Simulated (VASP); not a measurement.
# Ta2Ge: structure and properties in VASP, part 3 of 4

Aim: relax Ta2Ge, then compute properties on the relaxed cell. The cell is generated by rule, not measured, and may not be a known phase.

VASP 6.6.1, plane waves and PAW; the level of theory is named at each step.

Still holding for the runs below: The k-mesh is coarse for a metal.

So far. Step 5 (Band structure (PBEsol)): There is no gap at this level. Step 6 (Total and projected DOS (PBEsol)): The finer mesh and the other smearing move the Fermi level by +0.01 eV from the 10×10×4 run, a small shift, which tests the Fermi level alone. Of the states within 0.3 eV of the Fermi level, the largest shares in the PAW spheres are Ta d 49 % and Ge p 6 %. The rest lies in smaller channels or between the spheres.

### 7. Bands along the symmetry lines (PBEsol + SOC)

This step: PBEsol, spin-orbit coupling; plane waves and PAW (Ta_pv, Ge_d); invented cell (VASP 6.6.1).

The mesh alone shows little of the dispersion and can miss band extrema, so KPOINTS_OPT adds a path through the symmetry points after the self-consistent cycle. Spin-orbit coupling needs spinors and the noncollinear program, where each band holds one electron.

Contents of INCAR:

```
SYSTEM = Ta2Ge
PREC = Accurate
ENCUT = 410
EDIFF = 1E-06
NELM = 100
ISMEAR = -1
SIGMA = 0.05
LREAL = .FALSE.
ALGO = Normal
GGA = PS
LNONCOLLINEAR = .TRUE.
MAGMOM = 0 0 0 0 0 0 0 0 0
NBANDS = 48
GGA_COMPAT = .FALSE.
LASPH = .TRUE.
LSORBIT = .TRUE.
LMAXMIX = 4
LORBIT = 11
LWAVE = .FALSE.
LCHARG = .FALSE.
```

Contents of POSCAR:

```
Ta2Ge
1.0
    2.7236275156      0.0000000000      0.0000000000
    0.0000000000      2.7236275156      0.0000000000
    0.0000000000      0.0000000000      7.8794908950
Ta Ge
2 1
Direct
    0.5000000000      0.5000000000      0.1720717401
    0.5000000000      0.5000000000      0.8279282599
    0.5000000000      0.5000000000      0.5000000000
```

Contents of KPOINTS:

```
Automatic mesh
0
Gamma
8 8 3
0 0 0
```

Contents of KPOINTS_OPT:

```
Line mode
16
Line-mode
Reciprocal
  0.00000000   0.00000000   0.00000000 GAMMA
  0.00000000   0.50000000   0.00000000 X

  0.00000000   0.50000000   0.00000000 X
  0.50000000   0.50000000   0.00000000 M

  0.50000000   0.50000000   0.00000000 M
  0.00000000   0.00000000   0.00000000 GAMMA

  0.00000000   0.00000000   0.00000000 GAMMA
  0.00000000   0.00000000   0.50000000 Z

  0.00000000   0.00000000   0.50000000 Z
  0.00000000   0.50000000   0.50000000 R

  0.00000000   0.50000000   0.50000000 R
  0.50000000   0.50000000   0.50000000 A

  0.50000000   0.50000000   0.50000000 A
  0.00000000   0.00000000   0.50000000 Z

  0.00000000   0.50000000   0.00000000 X
  0.00000000   0.50000000   0.50000000 R

  0.50000000   0.50000000   0.00000000 M
  0.50000000   0.50000000   0.50000000 A
```

PAW data sets: Ta_pv and Ge_d (PBE family, release 64).

Launch:

```console
$ mpirun -np 1 vasp_ncl
```

What it wrote:

```text
[... set-up lines as in an earlier step ...]
 entering main loop
       N       E                     dE             d eps       ncg     rms          rms(c)
DAV:   1     0.361040115681E+03    0.36104E+03   -0.16058E+04  3688   0.264E+03
DAV:   2     0.186062302437E+02   -0.34243E+03   -0.33118E+03  2896   0.727E+02
DAV:   3    -0.270092153789E+02   -0.45615E+02   -0.43845E+02  3312   0.166E+02
DAV:   4    -0.298758072562E+02   -0.28666E+01   -0.28222E+01  3712   0.438E+01
DAV:   5    -0.299410558850E+02   -0.65249E-01   -0.65160E-01  3464   0.729E+00    0.177E+01
DAV:   6    -0.292854339712E+02    0.65562E+00   -0.97812E-01  3520   0.712E+00    0.869E+00
DAV:   7    -0.291147049597E+02    0.17073E+00   -0.62302E-01  3336   0.640E+00    0.184E+00
DAV:   8    -0.291019990349E+02    0.12706E-01   -0.87377E-02  3624   0.201E+00    0.481E-01
DAV:   9    -0.291002532952E+02    0.17457E-02   -0.88454E-03  3624   0.880E-01    0.159E-01
DAV:  10    -0.291000547930E+02    0.19850E-03   -0.13518E-03  3536   0.276E-01    0.868E-02
DAV:  11    -0.291000348035E+02    0.19990E-04   -0.19174E-04  3376   0.845E-02    0.366E-02
DAV:  12    -0.291000371384E+02   -0.23349E-05   -0.28874E-05  3736   0.429E-02    0.162E-02
DAV:  13    -0.291000370804E+02    0.57947E-07   -0.34025E-06  3184   0.164E-02
   1 F= -.29100037E+02 E0= -.29090133E+02  d E =-.198078E-01  mag=     0.0000    -0.0000    -0.0000
 Start KPOINTS_OPT (optional k-point list driver)
k-point batch [1-30\144]
       N       E                     dE             ncg
DAV:   1    -0.348661489878E+04   -0.30455E+05     3720
DAV:   2    -0.138350967197E+05   -0.10348E+05     2904
DAV:   3    -0.151915789731E+05   -0.13565E+04     3352
DAV:   4    -0.152720025556E+05   -0.80424E+02     3664
DAV:   5    -0.152741497964E+05   -0.21472E+01     3376
DAV:   6    -0.152742286162E+05   -0.78820E-01     3832
DAV:   7    -0.152742305785E+05   -0.19623E-02     3424
DAV:   8    -0.152742306785E+05   -0.99940E-04     3848
DAV:   9    -0.152742306838E+05   -0.53345E-05     2800
DAV:  10    -0.152742306841E+05   -0.28832E-06     2176
[...]
k-point batch [121-144\144]
       N       E                     dE             ncg
DAV:   1     0.394111573646E+04   -0.38484E+05     3048
DAV:   2    -0.407524191010E+04   -0.80164E+04     2336
DAV:   3    -0.514448826052E+04   -0.10692E+04     2760
DAV:   4    -0.520385559329E+04   -0.59367E+02     2752
DAV:   5    -0.520561123420E+04   -0.17556E+01     2904
DAV:   6    -0.520565549718E+04   -0.44263E-01     2856
DAV:   7    -0.520565716755E+04   -0.16704E-02     3032
DAV:   8    -0.520565721384E+04   -0.46292E-04     2776
DAV:   9    -0.520565721603E+04   -0.21868E-05     2048
DAV:  10    -0.520565721619E+04   -0.16112E-06     1704
```

The job ended after 8.2 min (1 MPI rank of Intel Xeon 6975P-C (Granite Rapids), shared host; peak memory 0.32 GiB).

Parts of OUTCAR (step 7):

```text
   k-points           NKPTS =     30   k-points in BZ     NKDIM =     30   number of bands    NBANDS=     48

   NELECT =      36.0000    total number of electrons

 E-fermi :   5.1809

 k-point     1 :       0.0000    0.0000    0.0000
  band No.  band energies     occupation
    ...
     32       2.6186      1.00000
     33       3.1169      1.00000
     34       3.1169      1.00000
     35       3.5003      1.00000
     36       3.5003      1.00000
     37       7.8414      0.00000
     38       7.8414      0.00000
     39       8.1301      0.00000
     40       8.1301      0.00000
     41       9.0659      0.00000
    ...

  Total        0.1052116      0.1052116     -0.6086650      0.0000000     -0.0000000      0.0000000
  in kB        2.8839040      2.8839040    -16.6838147      0.0000000     -0.0000000      0.0000000
  external PRESSURE =      -3.6386689 kB  Pullay stress =       0.0000000 kB

 POSITION                                       TOTAL-FORCE (eV/Angst)
 -----------------------------------------------------------------------------------
      1.36181      1.36181      1.35584         0.000000     -0.000000      0.052461
      1.36181      1.36181      6.52365        -0.000000      0.000000     -0.052461
      1.36181      1.36181      3.93975         0.000000      0.000000      0.000000
 -----------------------------------------------------------------------------------
    total drift:                                0.000000      0.000000      0.000000

  FREE ENERGIE OF THE ION-ELECTRON SYSTEM (eV)
  ---------------------------------------------------
  free  energy   TOTEN  =       -29.1000370804 eV

  energy  without entropy=      -29.0802293241  energy(sigma->0) =      -29.09013320

 Spin-Orbit-Coupling matrix elements
 Ion:    1  E_soc:     -1.4415745
 Ion:    2  E_soc:     -1.4415745
 Ion:    3  E_soc:     -0.0195371

 magnetization (x)
# of ion       s       p       d       tot
------------------------------------------
    1        0.000   0.000   0.000   0.000
    2        0.000   0.000   0.000   0.000
    3        0.000   0.000  -0.000  -0.000
--------------------------------------------------
tot          0.000   0.000  -0.000  -0.000

 magnetization (y)
# of ion       s       p       d       tot
------------------------------------------
    1        0.000   0.000   0.000   0.000
    2        0.000   0.000   0.000   0.000
    3        0.000   0.000   0.000   0.000
--------------------------------------------------
tot          0.000   0.000   0.000   0.000

 magnetization (z)
# of ion       s       p       d       tot
------------------------------------------
    1        0.000   0.000   0.000   0.000
    2        0.000   0.000   0.000   0.000
    3        0.000  -0.000  -0.000  -0.000
--------------------------------------------------
tot          0.000  -0.000  -0.000  -0.000

[... 6 parts as in an earlier step ...]

[... 10 further parts left out ...]
```

LASPH is switched on together with spin-orbit coupling, so the change from the scalar run holds both.

This step gave:

| Property | Result |
| --- | --- |
| bands | 48 |
| irreducible k-points | 30 |
| free energy (TOTEN) | -29.10 eV |
| energy at zero smearing | -29.09 eV |
| Fermi energy | 5.181 eV |
| pressure | -0.3639 GPa |

On-site spin-orbit energy by atom:

```csv
atom,on-site spin-orbit energy (eV)
Ta1,-1.44
Ta2,-1.44
Ge3,-0.02
```

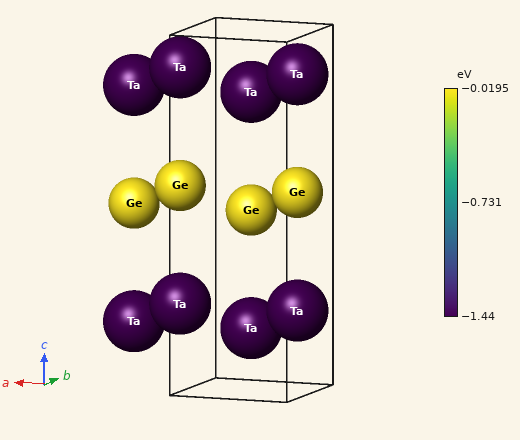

Atoms coloured by on-site spin-orbit energy. 2×2×1 cells are drawn.

The electronic bands at the labelled points (eV, zero at the Fermi level; # counts the bands kept):

```csv
point,#11,#12,#13,#14,#15,#16,#17,#18
Γ,-2.06,-2.06,-1.68,-1.68,2.66,2.66,2.95,2.95
X,-1.19,-1.19,-0.96,-0.96,-0.19,-0.19,2.48,2.48
M,-0.24,-0.24,0.07,0.07,0.50,0.50,0.78,0.78
Γ,-2.06,-2.06,-1.68,-1.68,2.66,2.66,2.95,2.95
Z,-2.07,-2.07,-1.05,-1.05,2.78,2.78,3.13,3.13
R,-1.80,-1.80,0.60,0.60,1.12,1.12,2.27,2.27
A,-1.79,-1.79,-1.58,-1.58,-1.26,-1.26,2.38,2.38
Z,-2.07,-2.07,-1.05,-1.05,2.78,2.78,3.13,3.13
jump to X,-1.19,-1.19,-0.96,-0.96,-0.19,-0.19,2.48,2.48
R,-1.80,-1.80,0.60,0.60,1.12,1.12,2.27,2.27
jump to M,-0.24,-0.24,0.07,0.07,0.50,0.50,0.78,0.78
A,-1.79,-1.79,-1.58,-1.58,-1.26,-1.26,2.38,2.38
```

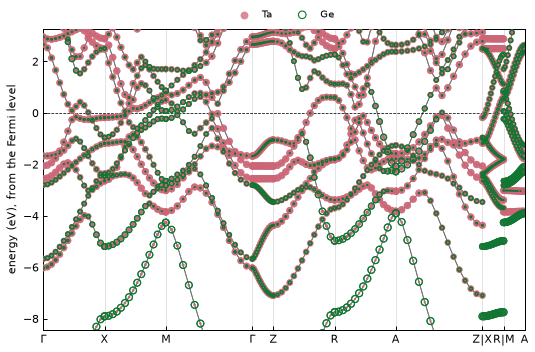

Electronic bands along the path; dots are coloured as in the legend, and their area grows with the weight.

Force by atom:

```csv
atom,x (eV/Å),y (eV/Å),z (eV/Å),size
Ta1,0.0000,0.0000,0.0525,0.0525
Ta2,0.0000,0.0000,-0.0525,0.0525
Ge3,0.0000,0.0000,0.0000,0.0000
```

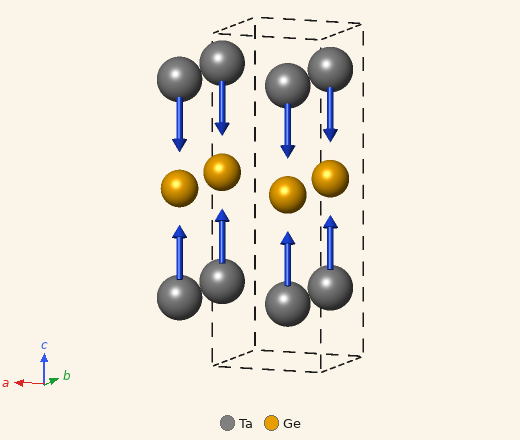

Force as arrows, the longest 0.0525 eV/Å. 2×2×1 cells are drawn.

At these settings, which differ from those of the relaxation, the cell is under a tension of 0.4 GPa.

### 8. Volume scan with PBEsol, volume scale 0.94

This step: PBEsol; plane waves and PAW (Ta_pv, Ge_d); invented cell (VASP 6.6.1).

An equation of state needs energies on both sides of the minimum, all on one mesh and cutoff.

Contents of INCAR:

```
SYSTEM = Ta2Ge
PREC = Accurate
ENCUT = 410
EDIFF = 1E-06
NELM = 100
ISMEAR = -1
SIGMA = 0.05
LREAL = .FALSE.
ALGO = Normal
GGA = PS
NBANDS = 24
LORBIT = 11
LWAVE = .FALSE.
LCHARG = .FALSE.
ISIF = 2
```

Contents of POSCAR:

```
Ta2Ge
1.0
    2.6680276796      0.0000000000      0.0000000000
    0.0000000000      2.6680276796      0.0000000000
    0.0000000000      0.0000000000      7.7186398245
Ta Ge
2 1
Direct
    0.5000000000      0.5000000000      0.1720717401
    0.5000000000      0.5000000000      0.8279282599
    0.5000000000      0.5000000000      0.5000000000
```

Contents of KPOINTS:

```
Automatic mesh
0
Gamma
10 10 4
0 0 0
```

Launch:

```console
$ mpirun -np 1 vasp_std
```

What it wrote:

```text
[... set-up lines as in an earlier step ...]
 entering main loop
       N       E                     dE             d eps       ncg     rms          rms(c)
DAV:   1     0.271796968401E+03    0.27180E+03   -0.17509E+04  3632   0.265E+03
DAV:   2    -0.366697324092E+01   -0.27546E+03   -0.26771E+03  3232   0.577E+02
DAV:   3    -0.276334173252E+02   -0.23966E+02   -0.23557E+02  3672   0.122E+02
DAV:   4    -0.282957547111E+02   -0.66234E+00   -0.65850E+00  3464   0.205E+01
DAV:   5    -0.283107837931E+02   -0.15029E-01   -0.15024E-01  3960   0.324E+00    0.195E+01
DAV:   6    -0.277137376775E+02    0.59705E+00   -0.75938E-01  3312   0.653E+00    0.991E+00
DAV:   7    -0.275386149657E+02    0.17512E+00   -0.53594E-01  3576   0.566E+00    0.655E-01
DAV:   8    -0.275348159485E+02    0.37990E-02   -0.25794E-02  3552   0.128E+00    0.245E-01
DAV:   9    -0.275345177054E+02    0.29824E-03   -0.16956E-03  3840   0.386E-01    0.764E-02
DAV:  10    -0.275345232175E+02   -0.55121E-05   -0.14679E-04  3864   0.110E-01    0.264E-02
DAV:  11    -0.275345192388E+02    0.39787E-05   -0.19320E-05  3800   0.397E-02    0.105E-02
DAV:  12    -0.275345186990E+02    0.53976E-06   -0.23342E-06  2944   0.979E-03
   1 F= -.27534519E+02 E0= -.27526457E+02  d E =-.161225E-01
```

The job ended after 40 s (1 MPI rank; peak memory 0.18 GiB).

Parts of OUTCAR (step 8):

```text
   ENCUT  =  410.0 eV  30.13 Ry    5.49 a.u.   4.40  4.40 12.74*2*pi/ulx,y,z

   NELECT =      36.0000    total number of electrons

 E-fermi :   5.8030

 k-point     1 :       0.0000    0.0000    0.0000
  band No.  band energies     occupation
    ...
     14      -0.1371      2.00000
     15       2.7733      2.00000
     16       3.0110      2.00000
     17       3.5564      2.00000
     18       3.9410      2.00000
     19       8.6862      0.00000
     20       8.6862      0.00000
     21       9.8704      0.00000
     22      10.9045      0.00000
     23      10.9045      0.00000
    ...

  Total        3.1732639      3.1732639      3.7104635      0.0000000      0.0000000      0.0000000
  in kB       92.5327217     92.5327217    108.1975214      0.0000000      0.0000000      0.0000000
  external PRESSURE =      97.7543216 kB  Pullay stress =       0.0000000 kB

 POSITION                                       TOTAL-FORCE (eV/Angst)
 -----------------------------------------------------------------------------------
      1.33401      1.33401      1.32816        -0.000000      0.000000      0.002749
      1.33401      1.33401      6.39048         0.000000      0.000000     -0.002749
      1.33401      1.33401      3.85932         0.000000     -0.000000      0.000000
 -----------------------------------------------------------------------------------
    total drift:                                0.000000      0.000000      0.000000

  FREE ENERGIE OF THE ION-ELECTRON SYSTEM (eV)
  ---------------------------------------------------
  free  energy   TOTEN  =       -27.5345186990 eV

  energy  without entropy=      -27.5183961863  energy(sigma->0) =      -27.52645744

[... 4 parts as in an earlier step ...]

[... 12 further parts left out ...]
```

The scan keeps the cell's shape and the fractional positions fixed.

Numbers from this step:

* SCF cycles: 12
* bands: 24
* irreducible k-points: 63
* free energy (TOTEN): -27.53 eV
* energy at zero smearing: -27.53 eV
* Fermi energy: 5.803 eV
* pressure: 9.775 GPa

The pressure here is 9.78 GPa.

### 9. Volume scan with PBEsol, volume scale 0.96

INCAR is that of step 8.

Contents of POSCAR:

```
Ta2Ge
1.0
    2.6868172260      0.0000000000      0.0000000000
    0.0000000000      2.6868172260      0.0000000000
    0.0000000000      0.0000000000      7.7729982339
Ta Ge
2 1
Direct
    0.5000000000      0.5000000000      0.1720717401
    0.5000000000      0.5000000000      0.8279282599
    0.5000000000      0.5000000000      0.5000000000
```

KPOINTS is that of step 8.

Launch:

```console
$ mpirun -np 1 vasp_std
```

What it wrote:

```text
[... set-up lines as in an earlier step ...]
 entering main loop
       N       E                     dE             d eps       ncg     rms          rms(c)
DAV:   1     0.277006678782E+03    0.27701E+03   -0.17534E+04  3496   0.263E+03
DAV:   2    -0.286702035901E+01   -0.27987E+03   -0.27228E+03  3288   0.588E+02
DAV:   3    -0.276886828968E+02   -0.24822E+02   -0.24378E+02  3712   0.122E+02
DAV:   4    -0.283725544209E+02   -0.68387E+00   -0.68085E+00  3496   0.210E+01
DAV:   5    -0.283880747385E+02   -0.15520E-01   -0.15514E-01  3976   0.332E+00    0.188E+01
DAV:   6    -0.277737809032E+02    0.61429E+00   -0.81314E-01  3392   0.660E+00    0.947E+00
DAV:   7    -0.275973508024E+02    0.17643E+00   -0.54322E-01  3536   0.572E+00    0.686E-01
DAV:   8    -0.275940429899E+02    0.33078E-02   -0.28967E-02  3624   0.128E+00    0.284E-01
DAV:   9    -0.275934264959E+02    0.61649E-03   -0.24093E-03  3808   0.376E-01    0.124E-01
DAV:  10    -0.275933804852E+02    0.46011E-04   -0.45559E-04  3672   0.168E-01    0.353E-02
DAV:  11    -0.275933788308E+02    0.16544E-05   -0.31138E-05  3904   0.630E-02    0.143E-02
DAV:  12    -0.275933785489E+02    0.28185E-06   -0.16738E-06  2744   0.127E-02
   1 F= -.27593379E+02 E0= -.27585539E+02  d E =-.156781E-01
```

Run time: 41 s. Hardware: 1 MPI rank; peak memory 0.18 GiB.

OUTCAR, selected parts (step 9):

```text
   ENCUT  =  410.0 eV  30.13 Ry    5.49 a.u.   4.44  4.44 12.83*2*pi/ulx,y,z

   NELECT =      36.0000    total number of electrons

 E-fermi :   5.6109

 k-point     1 :       0.0000    0.0000    0.0000
  band No.  band energies     occupation
    ...
     14      -0.2634      2.00000
     15       2.6373      2.00000
     16       2.9025      2.00000
     17       3.4336      2.00000
     18       3.7863      2.00000
     19       8.4478      0.00000
     20       8.4478      0.00000
     21       9.5957      0.00000
     22      10.6010      0.00000
     23      10.6010      0.00000
    ...

  Total        2.0673005      2.0673005      2.4094840      0.0000000     -0.0000000      0.0000000
  in kB       59.0268184     59.0268184     68.7970504      0.0000000     -0.0000000      0.0000000
  external PRESSURE =      62.2835624 kB  Pullay stress =       0.0000000 kB

 POSITION                                       TOTAL-FORCE (eV/Angst)
 -----------------------------------------------------------------------------------
      1.34341      1.34341      1.33751         0.000000     -0.000000      0.000943
      1.34341      1.34341      6.43548        -0.000000      0.000000     -0.000943
      1.34341      1.34341      3.88650         0.000000      0.000000      0.000000
 -----------------------------------------------------------------------------------
    total drift:                                0.000000      0.000000      0.000000

  FREE ENERGIE OF THE ION-ELECTRON SYSTEM (eV)
  ---------------------------------------------------
  free  energy   TOTEN  =       -27.5933785489 eV

  energy  without entropy=      -27.5777004510  energy(sigma->0) =      -27.58553950

[... 4 parts as in an earlier step ...]

[... 12 further parts left out ...]
```

Numbers from this step:

| Quantity | Value |
| --- | --- |
| free energy (TOTEN) | -27.59 eV |
| energy at zero smearing | -27.59 eV |
| Fermi energy | 5.611 eV |
| pressure | 6.228 GPa |

The pressure falls from 9.78 to 6.23 GPa.

The run ends at a pressure of 6.23 GPa, with forces up to 9.4e-4 eV/Å.

### 10. Volume scan with PBEsol, volume scale 0.98

INCAR is that of step 9.

Contents of POSCAR:

```
Ta2Ge
1.0
    2.7053475855      0.0000000000      0.0000000000
    0.0000000000      2.7053475855      0.0000000000
    0.0000000000      0.0000000000      7.8266068123
Ta Ge
2 1
Direct
    0.5000000000      0.5000000000      0.1720717401
    0.5000000000      0.5000000000      0.8279282599
    0.5000000000      0.5000000000      0.5000000000
```

KPOINTS is that of step 9.

Launch:

```console
$ mpirun -np 1 vasp_std
```

What it wrote:

```text
[... set-up lines as in an earlier step ...]
 entering main loop
       N       E                     dE             d eps       ncg     rms          rms(c)
DAV:   1     0.275269913411E+03    0.27527E+03   -0.17565E+04  3528   0.264E+03
DAV:   2    -0.311480437996E+01   -0.27838E+03   -0.27145E+03  3280   0.577E+02
DAV:   3    -0.277132292806E+02   -0.24598E+02   -0.24196E+02  3664   0.122E+02
DAV:   4    -0.284252268731E+02   -0.71200E+00   -0.70444E+00  3552   0.212E+01
[...]
DAV:  10    -0.276276493112E+02    0.64707E-04   -0.57249E-04  3712   0.187E-01    0.348E-02
DAV:  11    -0.276276475986E+02    0.17125E-05   -0.40564E-05  3976   0.676E-02    0.155E-02
DAV:  12    -0.276276471324E+02    0.46619E-06   -0.17060E-06  2720   0.118E-02
   1 F= -.27627647E+02 E0= -.27619968E+02  d E =-.153575E-01
```

Wall time 42 s (1 MPI rank); peak memory 0.18 GiB.

Parts of OUTCAR (step 10):

```text
  Total        1.0190469      1.0190469      1.1873623      0.0000000     -0.0000000      0.0000000
  in kB       28.5026410     28.5026410     33.2104056      0.0000000     -0.0000000      0.0000000
  external PRESSURE =      30.0718958 kB  Pullay stress =       0.0000000 kB

 POSITION                                       TOTAL-FORCE (eV/Angst)
 -----------------------------------------------------------------------------------
      1.35267      1.35267      1.34674        -0.000000     -0.000000     -0.000741
      1.35267      1.35267      6.47987         0.000000     -0.000000      0.000741
      1.35267      1.35267      3.91330         0.000000      0.000000     -0.000000
 -----------------------------------------------------------------------------------
    total drift:                                0.000000      0.000000      0.000000

  FREE ENERGIE OF THE ION-ELECTRON SYSTEM (eV)
  ---------------------------------------------------
  free  energy   TOTEN  =       -27.6276471324 eV

  energy  without entropy=      -27.6122896691  energy(sigma->0) =      -27.61996840

[... 1 part as in an earlier step ...]

[... 2 further parts left out ...]
[key lines of the parts left out:]
E-fermi :   5.4258
```

The pressure falls from 6.23 to 3.01 GPa.

The run ends at a pressure of 3.01 GPa, with forces up to 7.4e-4 eV/Å.

### 11. Volume scan with PBEsol, volume scale 1

INCAR is that of step 10.

Contents of POSCAR:

```
Ta2Ge
1.0
    2.7236275156      0.0000000000      0.0000000000
    0.0000000000      2.7236275156      0.0000000000
    0.0000000000      0.0000000000      7.8794908950
Ta Ge
2 1
Direct
    0.5000000000      0.5000000000      0.1720717401
    0.5000000000      0.5000000000      0.8279282599
    0.5000000000      0.5000000000      0.5000000000
```

KPOINTS is that of step 10.

Launch:

```console
$ mpirun -np 1 vasp_std
```

What it wrote:

```text
[... set-up lines as in an earlier step ...]
 entering main loop
       N       E                     dE             d eps       ncg     rms          rms(c)
[... 12 cycles as in an earlier step ...]
   1 F= -.27639536E+02 E0= -.27631947E+02  d E =-.151780E-01
```

Run time: 41 s. Hardware: 1 MPI rank; peak memory 0.18 GiB.

Parts of OUTCAR (step 11):

```text
[... 6 parts as in an earlier step ...]

[... 1 further part left out ...]
[key lines of the parts left out:]
E-fermi :   5.2476
```

The pressure falls from 3.01 to 0.10 GPa.

The run ends at a pressure of 0.10 GPa, with forces up to 0.0031 eV/Å.

(Part 3 of 4 ends here.)

[Lines on the potential files, build, host, timing and source positions are cut from VASP's logs without a mark.]

[Logs are printed without paths, hosts, clocks, repeated set-up lines and the standing remarks that a program may print on its own settings, such as how far it seeks lower states.]

[Hosts, paths, dates, database ids (printed as entryN), source tags and the programs' standing remarks are cut or masked in the printed files.]

[A measured line is paired with the nearest computed mode of its activity, which favours agreement.]

[In band tables of VASP the shares of atoms and orbitals are scaled to a sum of 1 inside the atoms' spheres.]
